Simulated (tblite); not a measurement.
**Run report: AlSi₂NH₈O₃, geometry relaxation (part 1 of 2)**

- system: AlSi₂NH₈O₃
- method: GFN2-xTB geometry optimisation, gas phase (tblite 0.8.0)

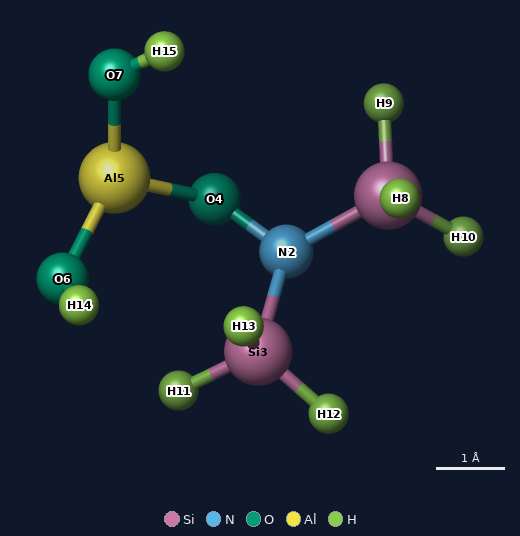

**Figure 1.** The input geometry (ball-and-stick view, seen at a tilt; atoms are numbered from 1 in the order of the input). Sticks mark near contacts. Bond lengths as drawn: Al–O 1.84 to 1.86 Å, H–O 0.95 to 0.98 Å, H–Si 1.40 to 1.43 Å, N–O 1.37 Å and N–Si 1.80 to 1.84 Å.

**Summary**

```tsv
quantity	value
outcome	converged
total energy	−650.6164 eV
hardware	1 CPU thread, shared host
```

**Input file**
```
{"job": {"kind": "relax", "xc": "GFN2-xTB", "basis": "xTB"}, "charge": 0, "multiplicity": 1}
Si    -2.076155     1.114798    -0.041729
N     -1.011735    -0.214308    -0.611022
Si    -0.190566     0.069150    -2.227926
O     -0.249723    -0.863041     0.327394
Al     1.569122    -0.646496     0.563761
O      2.592578    -0.713262    -0.990304
O      2.102721     0.555567     1.848493
H     -1.520534     2.385805    -0.395813
H     -2.182585     1.072879     1.382391
H     -3.377278     0.990760    -0.611510
H      0.565217    -1.083723    -2.570240
H     -1.163962     0.297684    -3.210938
H      0.685025     1.198849    -2.125665
H      2.804167     0.044781    -1.577973
H      1.703149     1.400462     2.015392
```

The first line tells a small driver script what to run in tblite; the rest is the geometry in Å.

Run as:
```bash
OMP_NUM_THREADS=1 python <driver script> task.json out
```

**Log**
```
step      E/eV     max force
  0    -648.44777    2.850
  1    -648.94956    2.442
  2    -649.40636    1.971
  3    -649.58886    1.494
  4    -649.70944    0.771
  5    -649.74553    0.651
  6    -649.78226    0.967
  7    -649.83354    0.956
  8    -649.88322    0.896
  9    -649.92028    0.557
 10    -649.95524    0.578
 11    -649.99069    0.694
 12    -650.02840    0.679
 13    -650.06420    0.540
 14    -650.09728    0.473
 15    -650.12714    0.603
 16    -650.16346    0.932
 17    -650.18526    0.963
 18    -650.21726    0.380
 19    -650.23812    0.342
 20    -650.27126    0.495
 21    -650.29970    0.590
 22    -650.32083    0.508
 23    -650.33068    0.717
 24    -650.35251    0.392
 25    -650.36904    0.449
 26    -650.39159    0.270
 27    -650.39943    0.202
 28    -650.40723    0.248
 29    -650.41633    0.458
 30    -650.43358    0.604
 31    -650.45512    0.762
 32    -650.47576    0.304
 33    -650.47874    1.116
 34    -650.49567    0.229
 35    -650.50158    0.184
 36    -650.51582    0.239
 37    -650.52137    0.249
 38    -650.53206    0.217
 39    -650.54134    0.201
 40    -650.54916    0.301
 41    -650.55310    0.227
 42    -650.55796    0.221
 43    -650.56222    0.199
 44    -650.56909    0.210
 45    -650.57272    0.229
 46    -650.58145    0.217
 47    -650.58607    0.193
 48    -650.59056    0.113
 49    -650.59199    0.099
 50    -650.59339    0.115
 51    -650.59490    0.091
 52    -650.59627    0.093
 53    -650.59720    0.071
 54    -650.59784    0.072
 55    -650.59851    0.061
 56    -650.59935    0.085
 57    -650.60033    0.105
 58    -650.60140    0.097
 59    -650.60233    0.074
 60    -650.60296    0.065
 61    -650.60348    0.057
 62    -650.60424    0.076
 63    -650.60540    0.092
 64    -650.60675    0.089
 65    -650.60780    0.083
 66    -650.60834    0.049
 67    -650.60859    0.040
 68    -650.60883    0.044
 69    -650.60915    0.054
 70    -650.60961    0.059
 71    -650.61017    0.050
 72    -650.61065    0.046
 73    -650.61100    0.049
 74    -650.61127    0.044
 75    -650.61159    0.044
 76    -650.61206    0.067
 77    -650.61266    0.106
 78    -650.61319    0.085
 79    -650.61354    0.077
 80    -650.61375    0.032
 81    -650.61389    0.036
 82    -650.61404    0.068
 83    -650.61422    0.079
 84    -650.61447    0.076
 85    -650.61478    0.047
 86    -650.61507    0.035
 87    -650.61524    0.026
 88    -650.61530    0.026
 89    -650.61534    0.021
 90    -650.61539    0.020
 91    -650.61544    0.020
 92    -650.61552    0.023
 93    -650.61561    0.028
 94    -650.61570    0.023
 95    -650.61576    0.018
 96    -650.61580    0.009
 97    -650.61581    0.009
 98    -650.61583    0.010
 99    -650.61585    0.017
100    -650.61588    0.020
101    -650.61593    0.017
102    -650.61599    0.019
103    -650.61604    0.021
104    -650.61608    0.018
105    -650.61612    0.017
106    -650.61616    0.016
107    -650.61621    0.022
108    -650.61627    0.024
109    -650.61632    0.023
110    -650.61637    0.020
111    -650.61640    0.010
112    -650.61642    0.008
113    -650.61643    0.006
```

**Trajectory as extended XYZ (Å, eV, eV/Å), 30 frames, from step=0 to step=113**
```
15
Properties=species:S:1:pos:R:3:forces:R:3 step=0 energy=-648.44777
Si   -2.0762    1.1148   -0.0417    0.9570  -1.0640  -0.0850
N    -1.0117   -0.2143   -0.6110   -0.4810   1.5630  -2.3340
Si   -0.1906    0.0691   -2.2279   -0.5480  -0.6840   2.0590
O    -0.2497   -0.8630    0.3274    2.2260  -0.5060   1.1630
Al    1.5691   -0.6465    0.5638    0.2220   2.4600  -1.1240
O     2.5926   -0.7133   -0.9903   -0.9890   0.7810   1.5060
O     2.1027    0.5556    1.8485   -0.5520  -1.8470  -1.5980
H    -1.5205    2.3858   -0.3958    0.3570   0.7230  -0.2320
H    -2.1826    1.0729    1.3824    0.0600  -0.1950   0.7050
H    -3.3773    0.9908   -0.6115   -0.5900  -0.2670  -0.4840
H     0.5652   -1.0837   -2.5702    0.2740  -0.7730  -0.1240
H    -1.1640    0.2977   -3.2109   -1.1590   0.2800  -0.7100
H     0.6850    1.1988   -2.1257    0.4390   0.7120   0.1770
H     2.8042    0.0448   -1.5780   -0.1730  -1.0960   0.9600
H     1.7031    1.4005    2.0154   -0.0430  -0.0870   0.1220
15
Properties=species:S:1:pos:R:3:forces:R:3 step=4 energy=-649.70944
Si   -2.0439    1.0806   -0.0366   -0.0510   0.1410   0.0240
N    -0.9867   -0.1851   -0.6500    0.1690  -0.0480  -0.0850
Si   -0.2050    0.0412   -2.1936   -0.1100   0.1260  -0.2180
O    -0.1208   -0.8204    0.3339   -0.3000   0.5600  -0.2840
Al    1.5390   -0.4356    0.4482   -0.7270   0.2550  -0.0030
O     2.5164   -0.6602   -0.8533    0.2880  -0.3120  -0.0350
O     2.0337    0.4742    1.7374    0.1710   0.0040   0.1480
H    -1.4998    2.4176   -0.4062   -0.0410  -0.2100   0.0870
H    -2.1681    1.0465    1.4217    0.1450  -0.1910  -0.0830
H    -3.3888    0.9630   -0.6423    0.3690  -0.1710  -0.0130
H     0.5688   -1.1337   -2.5703   -0.1380  -0.0890   0.0450
H    -1.2257    0.3119   -3.2189   -0.0020  -0.0140   0.3500
H     0.7014    1.2316   -2.1103   -0.1420  -0.1870   0.0230
H     2.8001   -0.0438   -1.5043    0.3860   0.0450  -0.3010
H     1.7287    1.3221    2.0188   -0.0180   0.0900   0.3480
15
Properties=species:S:1:pos:R:3:forces:R:3 step=8 energy=-649.88322
Si   -2.0325    1.0833   -0.0331   -0.0340  -0.0570   0.0190
N    -1.0045   -0.1579   -0.7060   -0.5450   0.0440  -0.1760
Si   -0.2127    0.0419   -2.2261    0.0690  -0.2000  -0.0260
O    -0.1636   -0.7021    0.3024   -0.0460   0.0160   0.2440
Al    1.4601   -0.3162    0.3926    0.8930  -0.0730  -0.0050
O     2.5485   -0.6715   -0.8270   -0.1370   0.2710   0.0260
O     2.0374    0.4752    1.7388   -0.1020   0.1200  -0.1010
H    -1.4973    2.3935   -0.3900    0.1230   0.2830   0.0310
H    -2.1277    0.9907    1.4169    0.1110  -0.1620   0.0290
H    -3.3218    0.9125   -0.6627   -0.2670  -0.0990  -0.1950
H     0.5317   -1.1636   -2.5592   -0.0830  -0.0730  -0.0120
H    -1.2680    0.3197   -3.1596   -0.3820   0.1130  -0.2380
H     0.6814    1.2060   -2.1019    0.1790   0.1270  -0.0180
H     2.8765   -0.0995   -1.5131    0.1850  -0.2910   0.0970
H     1.7416    1.2979    2.1024    0.0350  -0.0190   0.3250
15
Properties=species:S:1:pos:R:3:forces:R:3 step=12 energy=-650.02840
Si   -2.0505    1.0966   -0.0341   -0.1580   0.0290  -0.1930
N    -1.0843   -0.1540   -0.7708    0.5030  -0.1420   0.4330
Si   -0.2397    0.0249   -2.2723   -0.3500   0.1510   0.0610
O    -0.1840   -0.5509    0.2920    0.4050   0.1860  -0.2950
Al    1.4883   -0.2177    0.3551   -0.4360  -0.0970   0.2090
O     2.5697   -0.6430   -0.8086    0.0610  -0.0430  -0.1050
O     2.0256    0.5201    1.7323    0.0750   0.2070   0.0880
H    -1.4740    2.4214   -0.3589   -0.1060  -0.0620   0.1380
H    -2.0637    0.8964    1.4158   -0.0570  -0.0220  -0.1630
H    -3.3118    0.8469   -0.7212   -0.1650   0.1830   0.0430
H     0.4773   -1.2174   -2.5542   -0.1230   0.0790  -0.0540
H    -1.3723    0.3477   -3.1420    0.1830  -0.0230  -0.0800
H     0.6930    1.1918   -2.1011   -0.1110  -0.2580  -0.1190
H     3.0122   -0.2121   -1.5206    0.2850  -0.0810  -0.1470
H     1.7637    1.2592    2.2628   -0.0060  -0.1060   0.1850
15
Properties=species:S:1:pos:R:3:forces:R:3 step=16 energy=-650.16346
Si   -2.0955    1.0987   -0.0760    0.1580  -0.1520   0.0770
N    -1.0711   -0.1638   -0.7312   -0.3660   0.3280  -0.4000
Si   -0.3229    0.0272   -2.2816    0.2070  -0.1850  -0.0080
O    -0.1043   -0.4384    0.2570   -0.0640  -0.2170   0.4020
Al    1.5292   -0.1905    0.3813    0.8060   0.4230  -0.1990
O     2.5863   -0.5994   -0.8337   -0.1740   0.0870   0.2250
O     2.0359    0.6084    1.7459    0.1600  -0.2290  -0.1850
H    -1.4899    2.4369   -0.3018   -0.2310  -0.1510   0.0070
H    -2.0446    0.8299    1.3630   -0.2310   0.0410  -0.0770
H    -3.3724    0.8595   -0.7558    0.1130   0.1700   0.0720
H     0.3967   -1.2209   -2.5690   -0.2110   0.0910  -0.0490
H    -1.4157    0.3669   -3.1794   -0.0110  -0.0090  -0.0370
H     0.6763    1.1210   -2.1400   -0.1440  -0.0490  -0.1090
H     3.1676   -0.3327   -1.5313    0.0780  -0.1150   0.1620
H     1.7739    1.2071    2.4269   -0.0890  -0.0330   0.1190
15
Properties=species:S:1:pos:R:3:forces:R:3 step=20 energy=-650.27126
Si   -2.1113    1.0834   -0.0844   -0.0380   0.0110   0.1200
N    -1.0709   -0.1359   -0.7440    0.3160  -0.1230   0.1470
Si   -0.3649    0.0059   -2.3118   -0.0440   0.0890   0.0190
O    -0.0596   -0.3388    0.2549   -0.0070   0.1290  -0.2240
Al    1.6006   -0.0441    0.3460   -0.4760  -0.0320   0.1340
O     2.6116   -0.5524   -0.8338    0.2170   0.0500  -0.2500
O     2.0646    0.6583    1.7628    0.2460   0.0840   0.1640
H    -1.5393    2.4240   -0.2593   -0.0780   0.1260  -0.0550
H    -2.0672    0.7700    1.3281   -0.2610  -0.0220   0.2690
H    -3.3776    0.8846   -0.7759   -0.0400   0.0820  -0.0250
H     0.3013   -1.2437   -2.5916    0.0450  -0.3370  -0.1470
H    -1.4606    0.3798   -3.1937   -0.0200  -0.0370  -0.0430
H     0.6441    1.0703   -2.1852    0.0780   0.1680  -0.1180
H     3.2939   -0.4675   -1.4827    0.0820  -0.0710   0.1320
H     1.7846    1.1160    2.5451   -0.0200  -0.1160  -0.1240
15
Properties=species:S:1:pos:R:3:forces:R:3 step=24 energy=-650.35251
Si   -2.1310    1.0632   -0.0715   -0.0140   0.0410   0.0540
N    -1.0299   -0.1211   -0.7264   -0.2650   0.1810  -0.2250
Si   -0.3971   -0.0123   -2.3367    0.1330  -0.0570  -0.0320
O     0.0025   -0.2551    0.2370    0.0470   0.1710   0.0600
Al    1.6452    0.0728    0.3323    0.1500  -0.3170   0.0860
O     2.6454   -0.4833   -0.8575   -0.1770   0.2120   0.1250
O     2.1401    0.7049    1.7888    0.1120  -0.0580  -0.1870
H    -1.6106    2.4336   -0.2316   -0.0100  -0.0070   0.0330
H    -2.1596    0.7250    1.3443   -0.1570  -0.0140   0.0780
H    -3.3996    0.9426   -0.7900    0.1010  -0.0840   0.0030
H     0.2152   -1.3078   -2.6440   -0.0850   0.0590  -0.0170
H    -1.4927    0.3802   -3.2282    0.0600  -0.0990   0.1380
H     0.6269    1.0569   -2.2581   -0.0120  -0.0230  -0.1120
H     3.4100   -0.5985   -1.3974    0.1430   0.0110   0.0730
H     1.7845    1.0088    2.6133   -0.0260  -0.0150  -0.0790
15
Properties=species:S:1:pos:R:3:forces:R:3 step=28 energy=-650.40723
Si   -2.1421    1.0665   -0.0396   -0.0390   0.0230  -0.0670
N    -1.0347   -0.0831   -0.7446    0.1690   0.0850   0.1400
Si   -0.3736   -0.0217   -2.3502   -0.0970   0.0590   0.0850
O     0.0089   -0.2011    0.2321   -0.0510   0.1110   0.0200
Al    1.6645    0.0367    0.3562   -0.0730  -0.0030  -0.0880
O     2.6512   -0.4270   -0.8720    0.1750  -0.0730  -0.1590
O     2.2089    0.7012    1.7796   -0.0820  -0.0890   0.1070
H    -1.6464    2.4385   -0.2195    0.0630   0.0500   0.1420
H    -2.2530    0.7180    1.3779   -0.0050  -0.0140  -0.1060
H    -3.3853    0.9544   -0.7889   -0.0780  -0.1240  -0.0540
H     0.1775   -1.3354   -2.6744    0.0230   0.0060   0.0560
H    -1.4847    0.3523   -3.2149   -0.0950  -0.0330  -0.0200
H     0.6244    1.0618   -2.3185    0.0850  -0.0520  -0.0990
H     3.4570   -0.6209   -1.3325   -0.0810   0.0780   0.1830
H     1.7768    0.9697    2.5837    0.0860  -0.0260  -0.1390
15
Properties=species:S:1:pos:R:3:forces:R:3 step=32 energy=-650.47576
Si   -2.1910    1.1002   -0.0382    0.1340  -0.1410  -0.2160
N    -1.0094    0.0271   -0.7397   -0.0440   0.0360  -0.1840
Si   -0.3973   -0.0161   -2.3664   -0.0850  -0.0080   0.2340
O     0.0124    0.0033    0.2487    0.1610  -0.0330  -0.0730
Al    1.6811    0.0666    0.3105   -0.0060  -0.0020  -0.0790
O     2.7020   -0.3813   -0.8978    0.0380  -0.1400  -0.1600
O     2.2327    0.6271    1.7605    0.1890  -0.0080   0.2380
H    -1.6480    2.4621   -0.1046   -0.1390   0.0920   0.0660
H    -2.3309    0.6588    1.3392   -0.0660  -0.0260   0.1590
H    -3.3831    0.8625   -0.8381   -0.1000   0.1090  -0.0570
H     0.1065   -1.3575   -2.6628    0.0340  -0.0210   0.0870
H    -1.5619    0.3074   -3.1775   -0.0690   0.0280  -0.0620
H     0.6555    1.0086   -2.4435    0.0160  -0.0120  -0.0920
H     3.5627   -0.6562   -1.1827   -0.0510   0.0910   0.0820
H     1.8181    0.8974    2.5668   -0.0120   0.0360   0.0590
15
Properties=species:S:1:pos:R:3:forces:R:3 step=36 energy=-650.51582
Si   -2.2152    1.0937   -0.0413   -0.0930   0.0270   0.0680
N    -0.9754    0.0901   -0.7332    0.0910  -0.0150   0.0220
Si   -0.4161   -0.0218   -2.3701   -0.0410   0.0290  -0.0930
O     0.0671    0.0923    0.2449    0.0670   0.0140  -0.2290
Al    1.7437    0.0978    0.3000   -0.0640   0.0150   0.0730
O     2.7401   -0.3634   -0.9401   -0.0620  -0.0800   0.0620
O     2.3141    0.5912    1.7850   -0.0010  -0.1030  -0.0740
H    -1.7207    2.4793   -0.0294   -0.1180   0.0160   0.0360
H    -2.4447    0.6344    1.3325    0.0670  -0.0260  -0.0560
H    -3.4079    0.8859   -0.8617    0.0830   0.0550  -0.0420
H     0.0453   -1.3785   -2.6642    0.0600  -0.0610   0.1410
H    -1.5919    0.2810   -3.1864   -0.0090   0.0320   0.0700
H     0.6551    0.9696   -2.5596   -0.0200  -0.0250  -0.0150
H     3.6264   -0.6755   -1.0651    0.0000   0.0920  -0.0030
H     1.8296    0.8338    2.5630    0.0420   0.0300   0.0400
15
Properties=species:S:1:pos:R:3:forces:R:3 step=40 energy=-650.54916
Si   -2.2471    1.1051   -0.0393    0.0710  -0.0120  -0.0670
N    -0.9535    0.1873   -0.7561    0.0110   0.1130  -0.0250
Si   -0.4319   -0.0198   -2.3953   -0.0410  -0.1050   0.0530
O     0.1128    0.2226    0.1825   -0.0160   0.0110   0.0520
Al    1.7725    0.1210    0.2782   -0.0430  -0.1590  -0.0650
O     2.7570   -0.3907   -0.9595   -0.2390   0.0830   0.1170
O     2.3628    0.4851    1.7885   -0.0270   0.0500   0.0010
H    -1.8060    2.5023    0.0786   -0.1060   0.0360  -0.0230
H    -2.5038    0.5903    1.3028    0.0520  -0.1060   0.0700
H    -3.3879    0.8681   -0.9177    0.0070   0.0900  -0.0380
H     0.0199   -1.4000   -2.5798    0.0170  -0.0490   0.0650
H    -1.6521    0.2592   -3.1400   -0.0470   0.0230  -0.0900
H     0.6611    0.9136   -2.6793    0.0020   0.0750  -0.0330
H     3.6694   -0.6297   -0.9310    0.2880  -0.0410  -0.0780
H     1.8762    0.7955    2.5416    0.0710  -0.0100   0.0600
15
Properties=species:S:1:pos:R:3:forces:R:3 step=44 energy=-650.56909
Si   -2.2442    1.1031   -0.0421   -0.0220   0.0160   0.0160
N    -0.9552    0.1969   -0.7698    0.0200   0.0520   0.0050
Si   -0.4452   -0.0351   -2.4060    0.0130   0.0900  -0.0020
O     0.1156    0.2214    0.1624   -0.0620  -0.0180   0.0940
Al    1.7684    0.0946    0.2898    0.0070   0.0430   0.0620
O     2.7568   -0.4067   -0.9455    0.1770  -0.0560   0.0980
O     2.3474    0.5074    1.7963   -0.0270  -0.0630  -0.0980
H    -1.8478    2.5124    0.0741   -0.0450   0.0430   0.0120
H    -2.4587    0.5579    1.3009    0.0120  -0.0450  -0.0370
H    -3.3816    0.9024   -0.9353   -0.0010   0.0230   0.0120
H     0.0281   -1.4139   -2.5413   -0.0290  -0.0300  -0.0010
H    -1.6635    0.2765   -3.1551    0.0730  -0.0810  -0.0290
H     0.6450    0.9155   -2.6760   -0.0450  -0.0200  -0.0680
H     3.6835   -0.6223   -0.9589   -0.1150   0.0510  -0.0560
H     1.9010    0.7995    2.5808    0.0430  -0.0060  -0.0080
15
Properties=species:S:1:pos:R:3:forces:R:3 step=48 energy=-650.59056
Si   -2.2695    1.1169   -0.0420   -0.0220   0.0620   0.0140
N    -0.9151    0.3354   -0.7920   -0.0830   0.0210   0.0120
Si   -0.4661   -0.0399   -2.4183    0.0480   0.0020   0.0730
O     0.1418    0.3393    0.1554    0.0270  -0.0380  -0.0850
Al    1.7856    0.0930    0.2780   -0.0060   0.0340  -0.0140
O     2.8121   -0.4277   -0.9211   -0.1000   0.0200   0.0480
O     2.3786    0.4335    1.7893    0.0420  -0.0150   0.0340
H    -1.9778    2.5415    0.1715    0.0090   0.0040   0.0180
H    -2.4942    0.4738    1.2555    0.0110  -0.0330  -0.0330
H    -3.3665    0.9315   -0.9865   -0.0200  -0.0120   0.0090
H    -0.0219   -1.4387   -2.4557   -0.0350   0.0190  -0.0110
H    -1.6980    0.2351   -3.1551    0.0240  -0.0790  -0.0090
H     0.6183    0.8604   -2.8190    0.0560   0.0300  -0.0510
H     3.7451   -0.5901   -0.8737    0.0400  -0.0210  -0.0530
H     1.9772    0.7461    2.5881    0.0090   0.0050   0.0460
```

Hardware used: one thread of Intel Xeon 6975P-C. The machine was shared with other jobs.
